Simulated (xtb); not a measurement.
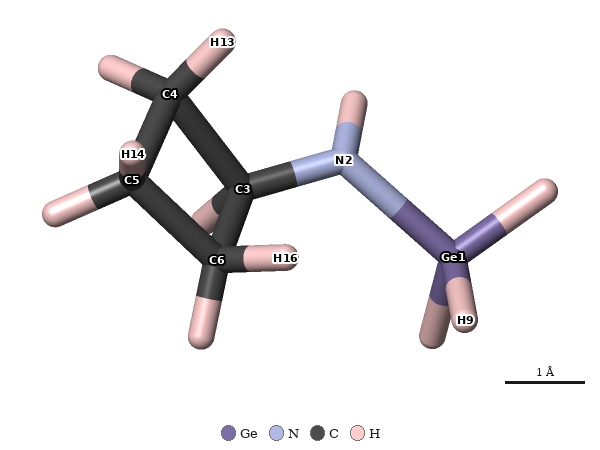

Fig. 1: The structure as given in the input (stick view, seen at a tilt; atoms are numbered from 1 in the order of the input). Sticks mark near contacts. Bond lengths as drawn: C–C 1.51 to 1.72 Å, C–H 1.00 to 1.10 Å, C–N 1.34 Å, Ge–H 1.43 to 1.48 Å, Ge–N 1.88 Å and H–N 1.03 Å.

## Run report: C$_{4}$H$_{11}$GeN, geometry relaxation (part 1 of 4)

- system: C$_{4}$H$_{11}$GeN
- method: GFN2-xTB (xtb 6.7.1 later snapshot)

What the program printed
```
* xtb version 6.7.1
   ID    Z sym.   atoms
    1   32 Ge     1
    2    7 N      2
    3    6 C      3-6
    4    1 H      7-17

           -------------------------------------------------
          |                Calculation Setup                |
           -------------------------------------------------

          program call               : xtb mol.xyz --gfn 2 -o tight --input xtb.inp -c 0
          coordinate file            : mol.xyz
          omp threads                :                     1

           -------------------------------------------------
          |                 G F N 2 - x T B                 |
           -------------------------------------------------

      * Hamiltonian:
        H0-scaling (s, p, d)           1.850000    2.230000    2.230000
        zeta-weighting                 0.500000
      * Dispersion:
        s8                             2.700000
        a1                             0.520000
        a2                             5.000000
        s9                             5.000000
      * Repulsion:
        kExp                           1.500000    1.000000
        rExp                           1.000000
      * Coulomb:
        alpha                          2.000000
        third order                    shell-resolved
        anisotropic                    true
        a3                             3.000000
        a5                             4.000000
        cn-shift                       1.200000
        cn-exp                         4.000000
        max-rad                        5.000000

          ...................................................
          :                      SETUP                      :
          :.................................................:
          :  # basis functions                  41          :
          :  # atomic orbitals                  40          :
          :  # shells                           24          :
          :  # electrons                        36          :
          :  max. iterations                   250          :
          :  Hamiltonian                  GFN2-xTB          :
          :  restarted?                      false          :
          :  GBSA solvation                  false          :
          :  PC potential                    false          :
          :  electronic temp.          300.0000000     K    :
          :  accuracy                    1.0000000          :
          :  -> integral cutoff          0.2500000E+02      :
          :  -> integral neglect         0.1000000E-07      :
          :  -> SCF convergence          0.1000000E-05 Eh   :
          :  -> wf. convergence          0.1000000E-03 e    :
          :  Broyden damping             0.4000000          :
          :  net charge                          0          :
          :  unpaired electrons                  0          :
          ...................................................

 iter      E             dE          RMSdq      gap      omega  full diag
   1    -19.1172439 -0.191172E+02  0.457E+00    4.78       0.0  T
   2    -19.1570430 -0.397991E-01  0.540E+00    7.14       1.0  T
   3    -19.2371857 -0.801426E-01  0.278E+00    6.31       1.0  T
   4    -19.2341416  0.304406E-02  0.128E+00    6.32       1.0  T
   5    -19.2413823 -0.724074E-02  0.221E-01    5.96       1.0  T
   6    -19.2414363 -0.539957E-04  0.631E-02    6.00       1.0  T
   7    -19.2414418 -0.550125E-05  0.181E-02    6.01       1.3  T
   8    -19.2414448 -0.299928E-05  0.604E-03    6.01       4.0  T
   9    -19.2414449 -0.767678E-07  0.319E-03    6.01       7.6  T
  10    -19.2414449 -0.235700E-07  0.968E-04    6.01      25.1  T
  11    -19.2414449 -0.233281E-08  0.520E-04    6.01      46.6  T

   *** convergence criteria satisfied after 11 iterations ***

         #    Occupation            Energy/Eh            Energy/eV
      -------------------------------------------------------------
         1        2.0000           -0.6402654             -17.4225
       ...           ...                  ...                  ...
        12        2.0000           -0.4504098             -12.2563
        13        2.0000           -0.4432258             -12.0608
        14        2.0000           -0.4371748             -11.8961
        15        2.0000           -0.4289266             -11.6717
        16        2.0000           -0.4184142             -11.3856
        17        2.0000           -0.3936474             -10.7117
        18        2.0000           -0.3553203              -9.6688 (HOMO)
        19                         -0.1345855              -3.6623 (LUMO)
        20                         -0.1120050              -3.0478
        21                         -0.0908294              -2.4716
        22                         -0.0584267              -1.5899
        23                         -0.0044475              -0.1210
       ...                                ...                  ...
        40                          1.1813286              32.1456
      -------------------------------------------------------------
                  HL-Gap            0.2207348 Eh            6.0065 eV
             Fermi-level           -0.2449529 Eh           -6.6655 eV

 SCC (total)                   0 d,  0 h,  0 min,  0.006 sec
 SCC setup                      ...        0 min,  0.000 sec (  1.022%)
 Dispersion                     ...        0 min,  0.000 sec (  0.953%)
 classical contributions        ...        0 min,  0.000 sec (  0.167%)
 integral evaluation            ...        0 min,  0.001 sec ( 13.380%)
 iterations                     ...        0 min,  0.003 sec ( 53.498%)
 molecular gradient             ...        0 min,  0.002 sec ( 29.548%)
 printout                       ...        0 min,  0.000 sec (  1.295%)

         :::::::::::::::::::::::::::::::::::::::::::::::::::::
         ::                     SUMMARY                     ::
         :::::::::::::::::::::::::::::::::::::::::::::::::::::
         :: total energy             -18.953737804346 Eh    ::
         :: gradient norm              0.248910689034 Eh/a0 ::
         :: HOMO-LUMO gap              6.006499645649 eV    ::
         ::.................................................::
         :: SCC energy               -19.241423394479 Eh    ::
         :: -> isotropic ES            0.009120803004 Eh    ::
         :: -> anisotropic ES          0.003447282760 Eh    ::
         :: -> anisotropic XC          0.010530643427 Eh    ::
         :: -> dispersion             -0.011001233005 Eh    ::
         :: repulsion energy           0.287685590133 Eh    ::
         :: add. restraining           0.000000000000 Eh    ::
         :: total charge              -0.000000000000 e     ::
         :::::::::::::::::::::::::::::::::::::::::::::::::::::

      -----------------------------------------------------------
     |                   =====================                   |
     |                        A N C O P T                        |
     |                   =====================                   |
     |               Approximate Normal Coordinate               |
     |                Rational Function Optimizer                |
      -----------------------------------------------------------

          ...................................................
          :                      SETUP                      :
          :.................................................:
          :   optimization level             tight          :
          :   max. optcycles                   200          :
          :   ANC micro-cycles                  20          :
          :   degrees of freedom                45          :
          :.................................................:
          :   RF solver                   davidson          :
          :   write xtbopt.log                true          :
          :   linear?                        false          :
          :   energy convergence         0.1000000E-05 Eh   :
          :   grad. convergence          0.8000000E-03 Eh/α :
          :   maximum RF displ.          1.0000000          :
          :   Hlow (freq-cutoff)         0.1000000E-01      :
          :   Hmax (freq-cutoff)         5.0000000          :
          :   S6 in model hess.         20.0000000          :
          ...................................................

generating ANC from exact Hessian ...
Using Lindh-Hessian (2007)
 Shifting diagonal of input Hessian by    9.1432236372668858E-003
 Lowest  eigenvalues of input Hessian
    0.000000    0.000000    0.000000    0.000000    0.000000    0.000000
    0.010000    0.013535    0.015159    0.016176    0.025849    0.029732
    0.031276    0.032570    0.036412    0.037652    0.044398    0.048897
 Highest eigenvalues
    1.276281    1.342920    1.391667    1.453650    1.539350    1.885935

........................................................................
.............................. CYCLE    1 ..............................
........................................................................

 iter      E             dE          RMSdq      gap      omega  full diag
   1    -19.2414449 -0.192414E+02  0.179E-04    6.01       0.0  T
   2    -19.2414449 -0.204246E-10  0.524E-05    6.01     463.1  T
   3    -19.2414449 -0.883915E-11  0.697E-05    6.01     348.0  T
     SCC iter.                  ...        0 min,  0.001 sec
     gradient                   ...        0 min,  0.002 sec
 * total energy  :   -18.9537378 Eh     change       -0.1781828E-09 Eh
   gradient norm :     0.2489102 Eh/α   predicted     0.0000000E+00 (-100.00%)
   displ. norm   :     0.3325828 α      lambda       -0.5983664E-01
   maximum displ.:     0.1445098 α      in ANC's #29, #22, #26, ...

........................................................................
.............................. CYCLE    2 ..............................
........................................................................

 iter      E             dE          RMSdq      gap      omega  full diag
   1    -19.2315052 -0.192315E+02  0.526E-01    6.35       0.0  T
   2    -19.2318286 -0.323406E-03  0.315E-01    6.38       1.0  T
   3    -19.2318196  0.899995E-05  0.115E-01    6.37       1.0  T
   4    -19.2318295 -0.991438E-05  0.677E-02    6.41       1.0  T
   5    -19.2318479 -0.183593E-04  0.232E-02    6.39       1.0  T
   6    -19.2318484 -0.455510E-06  0.992E-03    6.39       2.4  T
   7    -19.2318486 -0.247339E-06  0.225E-03    6.39      10.8  T
   8    -19.2318486 -0.318027E-08  0.972E-04    6.39      25.0  T
   9    -19.2318486 -0.303798E-08  0.229E-04    6.39     105.9  T
     SCC iter.                  ...        0 min,  0.003 sec
     gradient                   ...        0 min,  0.002 sec
 * total energy  :   -18.9940420 Eh     change       -0.4030416E-01 Eh
   gradient norm :     0.0971102 Eh/α   predicted    -0.3322762E-01 ( -17.56%)
   displ. norm   :     0.2325942 α      lambda       -0.1486086E-01
   maximum displ.:     0.0756581 α      in ANC's #10, #22, #26, ...

........................................................................
.............................. CYCLE    3 ..............................
........................................................................

 iter      E             dE          RMSdq      gap      omega  full diag
   1    -19.2278794 -0.192279E+02  0.427E-01    6.57       0.0  T
   2    -19.2279933 -0.113834E-03  0.256E-01    6.60       1.0  T
   3    -19.2279762  0.170952E-04  0.909E-02    6.59       1.0  T
   4    -19.2279903 -0.141137E-04  0.654E-02    6.63       1.0  T
   5    -19.2280040 -0.136945E-04  0.297E-02    6.62       1.0  T
   6    -19.2280056 -0.157669E-05  0.915E-03    6.61       2.7  T
   7    -19.2280058 -0.204243E-06  0.222E-03    6.61      10.9  T
   8    -19.2280058 -0.657657E-08  0.358E-04    6.61      67.7  T
   9    -19.2280058 -0.576303E-09  0.106E-04    6.61     228.5  T
     SCC iter.                  ...        0 min,  0.003 sec
     gradient                   ...        0 min,  0.002 sec
 * total energy  :   -19.0019987 Eh     change       -0.7956681E-02 Eh
   gradient norm :     0.0268642 Eh/α   predicted    -0.7832420E-02 (  -1.56%)
   displ. norm   :     0.0859848 α      lambda       -0.1029364E-02
   maximum displ.:     0.0430995 α      in ANC's #8, #17, #7, ...

........................................................................
.............................. CYCLE    4 ..............................
........................................................................

 iter      E             dE          RMSdq      gap      omega  full diag
   1    -19.2268907 -0.192269E+02  0.150E-01    6.67       0.0  T
   2    -19.2268929 -0.224870E-05  0.929E-02    6.67       1.0  T
   3    -19.2268891  0.388425E-05  0.307E-02    6.68       1.0  T
   4    -19.2268936 -0.455492E-05  0.801E-03    6.68       3.0  T
   5    -19.2268936  0.327849E-07  0.573E-03    6.68       4.2  T
   6    -19.2268937 -0.963513E-07  0.694E-04    6.67      34.9  T
   7    -19.2268937 -0.196962E-08  0.279E-04    6.67      87.0  T
     SCC iter.                  ...        0 min,  0.002 sec
     gradient                   ...        0 min,  0.002 sec
 * total energy  :   -19.0027022 Eh     change       -0.7035904E-03 Eh
   gradient norm :     0.0146141 Eh/α   predicted    -0.5184867E-03 ( -26.31%)
   displ. norm   :     0.0766532 α      lambda       -0.4394777E-03
   maximum displ.:     0.0400294 α      in ANC's #8, #5, #7, ...

........................................................................
.............................. CYCLE    5 ..............................
........................................................................

 iter      E             dE          RMSdq      gap      omega  full diag
   1    -19.2272861 -0.192273E+02  0.918E-02    6.75       0.0  T
   2    -19.2272879 -0.178909E-05  0.553E-02    6.75       1.0  T
   3    -19.2272857  0.212677E-05  0.238E-02    6.76       1.0  T
   4    -19.2272884 -0.264819E-05  0.732E-03    6.75       3.3  T
   5    -19.2272884  0.352074E-08  0.450E-03    6.75       5.4  T
   6    -19.2272884 -0.563839E-07  0.708E-04    6.75      34.2  T
   7    -19.2272884 -0.597531E-09  0.361E-04    6.75      67.2  T
     SCC iter.                  ...        0 min,  0.002 sec
     gradient                   ...        0 min,  0.002 sec
 * total energy  :   -19.0029727 Eh     change       -0.2704584E-03 Eh
   gradient norm :     0.0061234 Eh/α   predicted    -0.2210289E-03 ( -18.28%)
   displ. norm   :     0.0392463 α      lambda       -0.9723293E-04
   maximum displ.:     0.0253531 α      in ANC's #5, #8, #1, ...

........................................................................
.............................. CYCLE    6 ..............................
........................................................................
```

Timing: the xtb run behind this (17 atoms in its input) took 0.08 s (wall time) on one thread of Arm Neoverse V2. Command: `xtb mol.xyz --gfn 2 -o tight --input xtb.inp -c 0 | tee out.txt`. The host was shared with other jobs.
